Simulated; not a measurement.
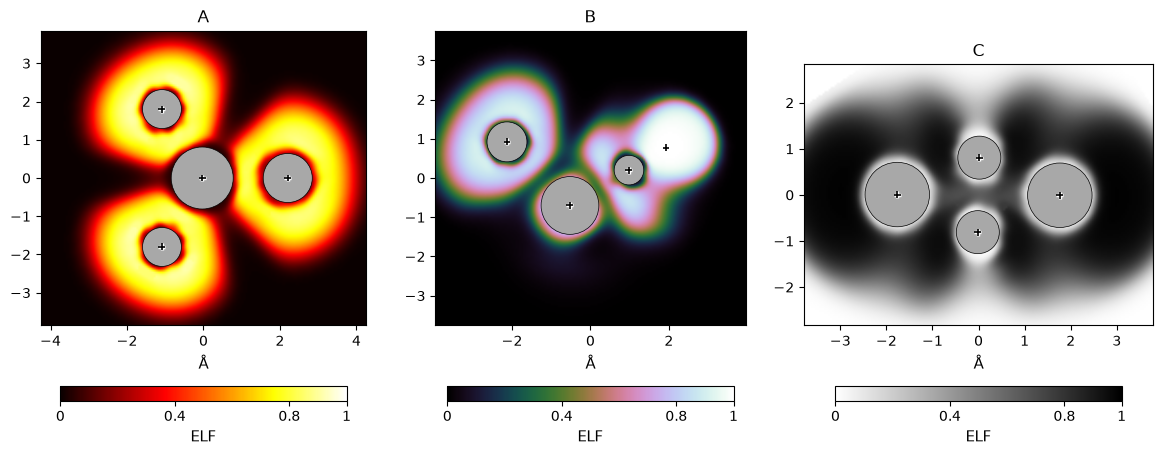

The ELF of 3 systems, each on a plane through atoms (crosses mark nuclei in the plane; grey discs cover the cores).

All numbers below come from an electronic-structure code, RKS PBE0-D4/def2-TZVP.

System 1: B₂Si₂, the molecular plane. Geometry: B3LYP-D4/def2-TZVP.

```xyz
4

B     0.6552    0.4698    0.0599
B    -0.6553   -0.4701   -0.0600
Si   -0.9744    1.4435   -0.2775
Si    0.9745   -1.4432    0.2776
```

System 2: CHCl₃W (W(CH)Cl3), the plane of atoms C2, W1 and Cl5. Geometry: PBE-D4/def2-SVP; core potentials replace the inner electrons of W.

| atom | x (Å) | y (Å) | z (Å) |
| --- | --- | --- | --- |
| W | -0.0067 | -0.0033 | -0.4954 |
| C | 0.0171 | 0.0082 | 1.2573 |
| H | 0.0322 | 0.0155 | 2.3577 |
| Cl | 2.2019 | -0.0017 | -1.0701 |
| Cl | -1.1268 | 1.9098 | -1.0373 |
| Cl | -1.1177 | -1.9286 | -1.0123 |

System 3: AlBrCl₂ (AlCl2Br), the molecular plane. Geometry: B3LYP-D4/def2-SVP.

```yaml
atoms:
  - { symbol: Al, position_ang: [0.0169, 0.0285, -0.0001] }
  - { symbol: Cl, position_ang: [2.1039, 0.0115, 0.0127] }
  - { symbol: Cl, position_ang: [-0.9943, 1.8541, -0.0177] }
  - { symbol: Br, position_ang: [-1.1265, -1.8940, 0.0051] }
```

Which map belongs to which system?

Answer. Panel A is system 3, AlBrCl₂: the plane holds Al, Cl and Br. Al–Cl (2.09 Å): the ELF peaks at about 0.85 in the valence shell of Cl, 1.0 Å from its nucleus, and is about 0.85 at the midpoint. Panel B is system 2, CHCl₃W: the plane holds W, C, H and Cl. C–W (1.75 Å): the ELF peaks at about 0.65 in the valence shell of C, 0.6 Å from its nucleus, and is about 0.40 at the midpoint. Panel C is system 1, B₂Si₂: the plane holds B and Si. B–B (1.62 Å): the ELF peaks at about 0.65 between the atoms.

Run times: 3 timed runs behind this (PBE0-D4/def2-TZVP single point; inputs of 4 to 6 atoms) took 0.9 to 3.3 s of wall time each, on 4 threads of Arm Neoverse V2. Launch command: `dft run in.yaml --threads 4 --pin off --events-out ev --progress --plain --max-ram 3916MiB`. The hosts were shared, so the times are rough. The program was a development build.
